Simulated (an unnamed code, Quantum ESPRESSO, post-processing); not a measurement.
# BaO(001): dielectric constant from slabs in a field, part 3 of 7

Wanted: electronic and ionic screening from finite-field slabs, the first being BaO(001), 5 layers.

Quantum ESPRESSO 7.5; plane-wave DFT, LDA, GBRV ultrasoft pseudopotentials; geometry by the unnamed code with PAW datasets.

So far. Step 3 (Ground state, 5 layers: no field): The run needed 20 iterations to bring the estimated error under 1e-10 Ry; the largest force on any atom, held or free, is 0.31 eV/Å. Step 4 (Potential by pp.x, 5 layers): The vacuum is flat to 0.3 meV/Å, so its level is well defined. Inside the slab the curve depends on the local part of the pseudopotentials; only the vacuum level has a meaning of its own.

**5. SCF with pw.x, 5 layers: field 0.1 V/Å**

With the ions clamped, only the electrons screen the field of 0.1 V/Å.

Contents of n5.f1.in:

```
&control
  prefix = 'n5.f1'
  outdir = './out'
  pseudo_dir = './pseudo'
  calculation = 'scf'
  tprnfor = .true.
  tefield = .true.
  dipfield = .true.
/
&system
  ibrav = 0
  nat = 10
  ntyp = 2
  ecutwfc = 40
  ecutrho = 200
  occupations = 'fixed'
  edir = 3
  emaxpos = 0.97
  eopreg = 0.04
  eamp = 0.00194469
/
&electrons
  conv_thr = 1e-10
  mixing_beta = 0.5
  electron_maxstep = 120
/
ATOMIC_SPECIES
  Ba  137.3270  ba_lda_v1.uspp.F.UPF
  O   15.9990  o_lda_v1.2.uspp.F.UPF
CELL_PARAMETERS angstrom
  3.96686904250000 0.00000000000000 0.00000000000000
  0.00000000000000 3.96686904250000 0.00000000000000
  0.00000000000000 0.00000000000000 27.22000000000000
ATOMIC_POSITIONS crystal
  Ba  0.000000000000 0.000000000000 0.297719411348
  O   0.500000000000 0.500000000000 0.302552480483
  Ba  0.500000000000 0.500000000000 0.397474501464
  O   -0.000000000000 0.000000000000 0.394790887951
  Ba  -0.000000000000 0.000000000000 0.499999989363
  O   0.500000000000 0.500000000000 0.499999997528
  Ba  0.500000000000 0.500000000000 0.602525499756
  O   0.000000000000 0.000000000000 0.605209121221
  Ba  0.000000000000 0.000000000000 0.702280582741
  O   0.500000000000 0.500000000000 0.697447528143
K_POINTS automatic
  6 6 1 0 0 0
```

The run is started by

```sh
OMP_NUM_THREADS=1 mpirun -n 8 pw.x -nk 2 -in n5.f1.in > n5.f1.out
```

The log of the run:

```text
[banner, memory and clock lines left out]
Program PWSCF v.7.5 starts
[citation notice left out]

[...]
bravais-lattice index     =            0
     lattice parameter (alat)  =       7.4963  a.u.
     unit-cell volume          =    2890.5498 (a.u.)^3
     number of atoms/cell      =           10
     number of atomic types    =            2
     number of electrons       =        80.00
     number of Kohn-Sham states=           40
     kinetic-energy cutoff     =      40.0000  Ry
     charge density cutoff     =     200.0000  Ry
     scf convergence threshold =      1.0E-10
     mixing beta               =       0.5000
     number of iterations used =            8  plain     mixing
     Exchange-correlation= SLA  PZ   NOGX NOGC
                           (   1   1   0   0   0   0   0)

[...]
PseudoPot. # 1 for Ba read from file:
     ./pseudo/ba_lda_v1.uspp.F.UPF
     Pseudo is Ultrasoft + core correction, Zval = 10.0
     Generated by new atomic code, or converted to UPF format
     Using radial grid of  907 points,  7 beta functions with:
                l(1) =   0
                l(2) =   0
                l(3) =   1
                l(4) =   1
                l(5) =   2
                l(6) =   2
                l(7) =   3
     Q(r) pseudized with  6 coefficients,  rinner =    1.700   1.700   1.700
                                                       1.700   1.700   1.700
                                                       1.700

     PseudoPot. # 2 for O  read from file:
     ./pseudo/o_lda_v1.2.uspp.F.UPF
     Pseudo is Ultrasoft + core correction, Zval =  6.0
     Generated by new atomic code, or converted to UPF format
     Using radial grid of  737 points,  5 beta functions with:
                l(1) =   0
                l(2) =   0
                l(3) =   1
                l(4) =   1
                l(5) =   2
     Q(r) pseudized with  8 coefficients,  rinner =    0.900   0.900   0.900
                                                       0.900   0.900

     atomic species   valence    mass     pseudopotential
     Ba               10.00   137.32700     Ba( 1.00)
     O                 6.00    15.99900     O ( 1.00)

     No symmetry found

[...]
number of k points=    20
[...]
Dense  grid:   138011 G-vectors     FFT dimensions: (  36,  36, 240)

     Smooth grid:    98683 G-vectors     FFT dimensions: (  32,  32, 216)

     Check: negative core charge=   -0.000001

     Initial potential from superposition of free atoms

     starting charge      79.9364, renormalised to      80.0000

     negative rho (up, down):  4.879E-01 0.000E+00

     Adding external electric field

     Computed dipole along edir(3) :
        Dipole               -0.0000 Ry au,         -0.0000 Debye
        Dipole field         -0.0000 Ry au,

        E field amplitude [Ha a.u.]:  1.9447E-03
        Potential amp.        0.1921 Ry
        Total length         49.3808 bohr

     Starting wfcs are   85 randomized atomic wfcs

     Self-consistent Calculation

     iteration #  1     ecut=    40.00 Ry     beta= 0.50
     Davidson diagonalization with overlap
     ethr =  1.00E-02,  avg # of iterations =  1.0

     negative rho (up, down):  4.732E-01 0.000E+00

     Adding external electric field

     Computed dipole along edir(3) :
        Dipole                0.1890 Ry au,          0.4805 Debye
        Dipole field          0.0008 Ry au,

        E field amplitude [Ha a.u.]:  1.9447E-03
        Potential amp.        0.1109 Ry
        Total length         49.3808 bohr

     total energy              =    -512.60640150 Ry
     estimated scf accuracy    <       4.11860543 Ry

     iteration #  2     ecut=    40.00 Ry     beta= 0.50
[...]
negative rho (up, down):  4.632E-01 0.000E+00

[...]
Dipole                0.2802 Ry au,          0.7123 Debye
[...]
E field amplitude [Ha a.u.]:  1.9447E-03
[...]
total energy              =    -513.36087311 Ry
     estimated scf accuracy    <       5.35407977 Ry

     iteration #  3     ecut=    40.00 Ry     beta= 0.50
[...]
negative rho (up, down):  4.587E-01 0.000E+00

[...]
Dipole                0.1965 Ry au,          0.4993 Debye
[...]
E field amplitude [Ha a.u.]:  1.9447E-03
[...]
total energy              =    -514.22954903 Ry
     estimated scf accuracy    <       0.13495860 Ry

     iteration #  4     ecut=    40.00 Ry     beta= 0.50
[...]
negative rho (up, down):  4.464E-01 0.000E+00

[...]
Dipole                0.1238 Ry au,          0.3146 Debye
[...]
E field amplitude [Ha a.u.]:  1.9447E-03
[...]
total energy              =    -514.24709082 Ry
     estimated scf accuracy    <       0.11639306 Ry

     iteration #  5     ecut=    40.00 Ry     beta= 0.50
[...]
negative rho (up, down):  4.469E-01 0.000E+00

[...]
Dipole                0.2058 Ry au,          0.5231 Debye
[...]
E field amplitude [Ha a.u.]:  1.9447E-03
[...]
total energy              =    -514.27179491 Ry
     estimated scf accuracy    <       0.03501306 Ry

     iteration #  6     ecut=    40.00 Ry     beta= 0.50
[...]
negative rho (up, down):  4.478E-01 0.000E+00

[...]
Dipole                0.1966 Ry au,          0.4998 Debye
[...]
E field amplitude [Ha a.u.]:  1.9447E-03
[...]
total energy              =    -514.27295206 Ry
     estimated scf accuracy    <       0.00640781 Ry

[...]
iteration # 16     ecut=    40.00 Ry     beta= 0.50
[...]
negative rho (up, down):  4.479E-01 0.000E+00

[...]
Dipole                0.1914 Ry au,          0.4864 Debye
[...]
E field amplitude [Ha a.u.]:  1.9447E-03
[...]
total energy              =    -514.27469309 Ry
     estimated scf accuracy    <          2.5E-09 Ry

     iteration # 17     ecut=    40.00 Ry     beta= 0.50
[...]
negative rho (up, down):  4.479E-01 0.000E+00

[...]
Dipole                0.1914 Ry au,          0.4864 Debye
[...]
E field amplitude [Ha a.u.]:  1.9447E-03
[...]
total energy              =    -514.27469309 Ry
     estimated scf accuracy    <          8.5E-10 Ry

     iteration # 18     ecut=    40.00 Ry     beta= 0.50
[...]
negative rho (up, down):  4.479E-01 0.000E+00

[...]
Dipole                0.1914 Ry au,          0.4864 Debye
[...]
E field amplitude [Ha a.u.]:  1.9447E-03
[...]
total energy              =    -514.27469309 Ry
     estimated scf accuracy    <          3.0E-10 Ry

     iteration # 19     ecut=    40.00 Ry     beta= 0.50
[...]
negative rho (up, down):  4.479E-01 0.000E+00

[...]
Dipole                0.1914 Ry au,          0.4864 Debye
[...]
E field amplitude [Ha a.u.]:  1.9447E-03
[...]
End of self-consistent calculation

          k = 0.0000 0.0000 0.0000 ( 12407 PWs)   bands (ev):

   -23.7032 -23.5487 -23.4797 -23.0816 -22.9484 -12.6425 -12.5642 -12.4641
   -12.3483 -12.1443  -9.2639  -8.8937  -8.6064  -8.6064  -8.5445  -8.5086
    -8.5086  -8.3623  -8.3623  -8.0010  -8.0010  -7.8925  -7.8521  -7.8521
    -7.7702   1.1245   1.1944   1.6127   1.8569   1.8569   1.8800   1.9287
     1.9287   2.0392   2.0392   2.0741   2.0741   2.2749   2.2749   2.3183

          k = 0.0000 0.1667 0.0000 ( 12399 PWs)   bands (ev):

   -23.6817 -23.5247 -23.4588 -23.0670 -22.9344 -12.7391 -12.6677 -12.5669
   -12.4573 -12.2525  -9.1985  -8.8583  -8.5612  -8.5538  -8.5204  -8.4687
    -8.4610  -8.3240  -8.3181  -7.9996  -7.9772  -7.9246  -7.8591  -7.8339
    -7.7869   1.0404   1.1155   1.4571   1.5173   1.5363   1.5810   1.6433
     1.6511   1.6849   1.7687   1.8115   1.8173   1.9233   2.0134   2.2836

[...]
highest occupied level (ev):     2.3575

!    total energy              =    -514.27469309 Ry
     estimated scf accuracy    <          6.3E-12 Ry

     The total energy is the sum of the following terms:
     one-electron contribution =   -3156.47555702 Ry
     hartree contribution      =    1607.36693052 Ry
     xc contribution           =    -174.85193507 Ry
     ewald contribution        =    1209.68645358 Ry
     electric field correction =      -0.00058510 Ry

     convergence has been achieved in  19 iterations

     negative rho (up, down):  4.479E-01 0.000E+00

     Forces acting on atoms (cartesian axes, Ry/au):

     atom    1 type  1   force =     0.00000000   -0.00000000    0.01415102
     atom    2 type  2   force =    -0.00000000    0.00000000    0.00376730
     atom    3 type  1   force =     0.00000000    0.00000000    0.00202031
     atom    4 type  2   force =    -0.00000000   -0.00000000   -0.00306514
     atom    5 type  1   force =     0.00000000    0.00000000    0.00246771
     atom    6 type  2   force =    -0.00000000   -0.00000000   -0.00248715
     atom    7 type  1   force =     0.00000000    0.00000000    0.00258183
     atom    8 type  2   force =    -0.00000000   -0.00000000   -0.00157103
     atom    9 type  1   force =    -0.00000000   -0.00000000   -0.00991003
     atom   10 type  2   force =     0.00000000    0.00000000   -0.00795483

     Total force =     0.020269     Total SCF correction =     0.000007

[...]
```

Numbers from this step:

| Quantity | Value |
| --- | --- |
| free energy | -6997.0637 eV |
| dipole along the normal | 0.1013 e·Å |
| valence top, on the run's zero | 2.357 eV |

**6. Potential by pp.x, 5 layers**

Contents of n5.f1.pot.in:

```
&inputpp
  prefix = 'n5.f1'
  outdir = './out'
  filplot = 'n5.f1.pot.dat'
  plot_num = 11
/
```

The run is started by

```sh
OMP_NUM_THREADS=1 mpirun -n 8 pp.x -in n5.f1.pot.in > n5.f1.pot.out
```

This step gave:

- slope of the potential above: 0.1002 eV/Å
- upper vacuum line continued to the top atoms, over the valence top: 3.445 eV
- slope of the potential below: 0.09974 eV/Å
- lower vacuum line continued to the bottom atoms, over the valence top: 3.508 eV

The slope in the vacuum is 0.100 eV/Å for an applied 0.10 V/Å, as it should be.

Each curve counts from the valence top of its own run.

The potential energy (potential at 0.0 V/Å) oscillates, so the rows of the table below give means over windows of 2.84 Å about each position, cut where the curve ends. Its maxima inside the range that stand out by 2 % of the span (Å: eV): 9.4: 2.19, 12.2: 1.94, 15.0: 1.94, 17.8: 2.19. Its minima: 8.2: -7.94, 10.8: -7.93, 13.6: -8.22, 16.4: -7.93, 19.1: -7.94.

The runs together. Potential energy against z; means over each step:

```tsv
z (Å)	potential at 0.0 V/Å (eV)	potential at 0.1 V/Å (eV)
1.42	3.53	2.86
4.26	3.52	3.11
7.10	-0.623	-0.821
9.94	-2.22	-2.36
12.78	-2.16	-2.24
15.62	-2.05	-2.06
18.46	-2.06	-2.01
21.30	2.96	3.11
24.14	3.53	3.95
26.98	3.53	3.94
```

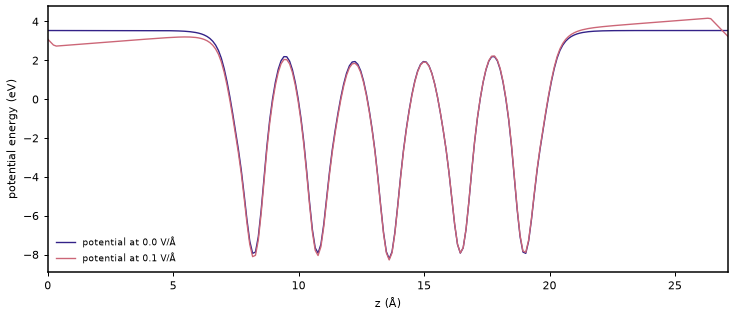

Potential energy against z.

**7. Clamped-ion dielectric constant from the field inside the slab, 5 layers**

Read from the output:

```
change of slope in the vacuum : 0.09993 eV/Å
polarisability a cell         : 14.59 Å³
sheet polarisability 4πα/A    : 11.65 Å
change of slope inside        : 0.02402 eV/Å
dielectric constant           : 4.160
```

Running mean over one layer period, set to zero at the slab's centre. Change of the potential energy, second field less first against z:

```tsv
z (Å)	change of the potential energy, second field less first (eV)
0	-0.148
2	-0.576
4	-0.377
6	-0.198
8	-0.115
10	-0.0810
12	-0.0386
14	0.00941
16	0.0568
18	0.0940
20	0.136
22	0.266
24	0.460
26	0.404
```

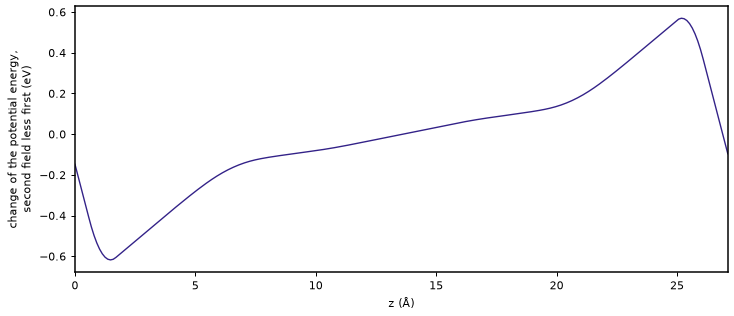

Change of the potential energy, second field less first, plotted against z.

ε = 0.0999 / 0.0240 = 4.16.

[end of part 3 of 7]

[Logs are printed without paths, hosts, clocks, repeated set-up lines and the standing remarks that a program may print on its own settings, such as how far it seeks lower states.]

[Hosts, paths, dates, database ids (printed as entryN), source tags and the programs' standing remarks are cut or masked in the printed files.]

[Maps of the electrostatic potential energy from the unnamed code leave out the sawtooth potential of an applied field or a dipole correction, so their vacuum need not be flat; planar profiles and work functions include it.]
